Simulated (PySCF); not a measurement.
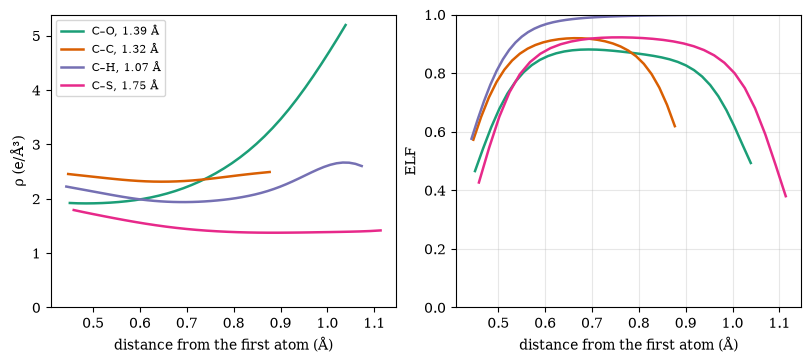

Figure. C₅H₈OS (SMILES CO[C@H]1CC=CS1). Total electron density and ELF along straight lines between neighbouring atoms. The curves leave out the atomic cores.

Geometry: GFN2-xTB, NEB image 0 of 0 to 8.

Theory: PBE0/pcSseg-1, SCF density, gas phase, non-relativistic in PySCF 2.14.0.

| atom | x (Å) | y (Å) | z (Å) |
| --- | --- | --- | --- |
| C | -2.4133 | -0.4518 | -0.1516 |
| O | -1.0803 | -0.5667 | -0.5889 |
| C | -0.1310 | -0.3745 | 0.4012 |
| C | 1.2542 | -0.6988 | -0.1678 |
| C | 2.0004 | 0.5822 | -0.3705 |
| C | 1.4411 | 1.6672 | 0.1406 |
| S | -0.0797 | 1.4047 | 0.9585 |
| H | -3.0394 | -0.6247 | -1.0236 |
| H | -2.6067 | 0.5488 | 0.2507 |
| H | -2.6374 | -1.1957 | 0.6225 |
| H | -0.3788 | -0.9586 | 1.2987 |
| H | 1.8050 | -1.3572 | 0.5088 |
| H | 1.1122 | -1.2218 | -1.1160 |
| H | 2.9362 | 0.5813 | -0.9018 |
| H | 1.8130 | 2.6736 | 0.1173 |

Compare the contacts.

Answer. C–O (1.39 Å): ρ at the midpoint is about 2.2 e/Å³, with its minimum of 1.9 e/Å³ about 0.5 Å from C; the ELF peaks at about 0.90 between the atoms (a polar covalent bond).
C–C (1.32 Å): ρ at the midpoint is about 2.3 e/Å³; the ELF peaks at about 0.90 between the atoms (a multiple bond).
C–H (1.07 Å): the density is about 2.1 e/Å³ at the midpoint; the ELF climbs to about 1 towards the hydrogen, as it does in any bond to H (a covalent bond by its length).
C–S (1.75 Å): ρ is about 1.4 e/Å³ halfway; the ELF peaks at about 0.90 between the atoms; localised, covalent bonding.

Cost: the PBE0/pcSseg-1 NMR shielding run behind this (15 atoms in its input) needed 28 s of wall time on one thread of Intel Xeon at 2.8 GHz, with a peak memory of 0.75 GiB. The host was shared with other jobs.
